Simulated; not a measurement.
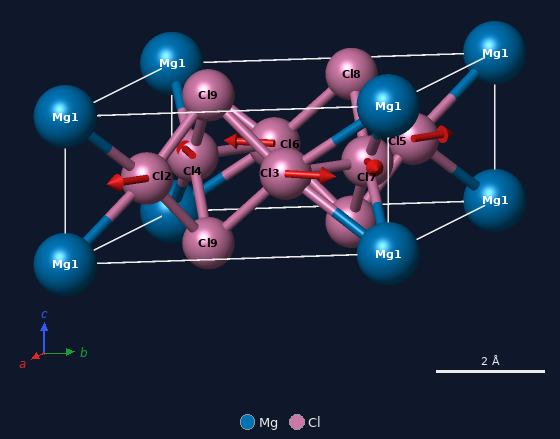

A relaxation of a crystal of MgCl$_{8}$ (a generated structure, set up in P6/mmm) (coarse preliminary run). The starting structure is drawn; red arrows show the displacements (the part carried along by the change of the cell is left out), magnified 3 times.

The picture is a ball-and-stick view of the cell of the calculation, seen slightly off an axis.

The calculation used DFT PBE, scalar-relativistic, plane waves, PAW. Set-up: plane-wave cutoff 420 eV; k-point mesh 3 × 3 × 6; occupations gaussian; smearing width 0.1 eV; no spin polarisation; cell and atoms relaxed; force threshold 0.04 eV/Å; at most 70 steps.

### What happened in the run?

The energy falls by 4334 meV per atom in 10 accepted moves (12 points after the start). Largest force component: 2.7 eV/Å at the start, 0.034 eV/Å at the end. The pressure goes from 181.79 to −0.18 GPa. At 2 points the geometry stayed and the basis and grid were re-selected for the new cell (energy shift of 111 meV per atom at most each time). The largest moves relative to the cell, 0.33 Å, are those of Cl2, Cl3, Cl4, Cl5, Cl6 and Cl7. Cl7 goes along [2 1 0]. Mg stays in place. The volume changes by +165.6 %, with a = b 6.101 → 8.858 Å (+45.2 %), c 2.781 → 3.504 Å (+26.0 %). Near-neighbour distances that change, for instance: Cl2–Cl3 2.624 → 4.383 Å, Cl2–Cl9 2.056 → 3.078 Å, Cl2–Cl2 2.781 → 3.504 Å, Mg1–Mg1 2.781 → 3.504 Å. Near contacts open: Cl2–Cl9 (2.06 → 3.08 Å), Cl3–Cl9 (2.06 → 3.08 Å), Cl4–Cl9 (2.06 → 3.08 Å), Cl5–Cl8 (2.06 → 3.08 Å). The space group stays P6/mmm (No. 191). The run took 4.2 min on 1 thread of Intel(R) Xeon(R) Processor @ 2.50GHz (Skylake/Cascade Lake), on a shared host, peak memory 0.49 GiB.

Limits of the set-up: the k-point mesh may be coarse for a cell with partly filled bands.
